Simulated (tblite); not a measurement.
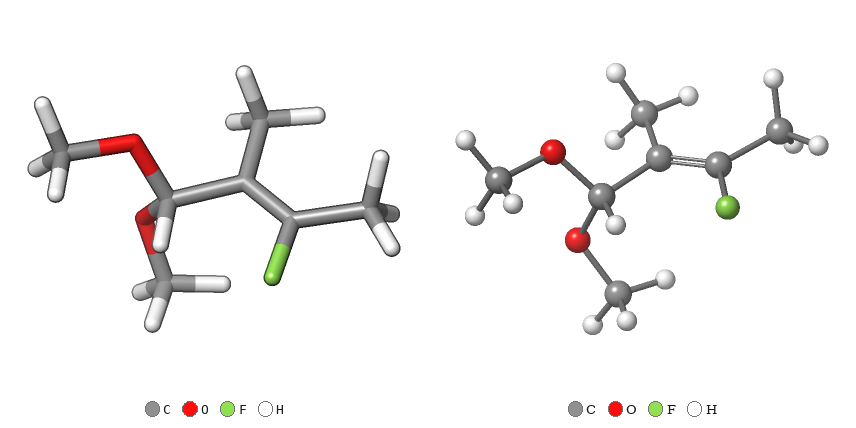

Both panels show the same species.

The computed structure is the end point of a GFN2-xTB optimisation. A GFN2-xTB frequency run at this geometry shows a minimum.

Give the formula.

Answer. C₇H₁₃FO₂, 23 atoms: 7 carbon, 13 hydrogen, 1 fluorine and 2 oxygen.

Count the bonded pairs by element.

Answer. 13 C–H, 4 C–O, 4 C–C, 1 C–F.

Which point group does it belong to?

Answer. C1.

Name some functional groups or characteristic bonds that it holds.

Answer. Among them: ether, alkene, C–F bond.

The GFN2-xTB harmonic vibrations run behind this (23 atoms in its input) took 1 s (wall time) on one thread of Arm Neoverse V1, with a peak memory of 0.16 GiB. The host was shared, so the time is rough.
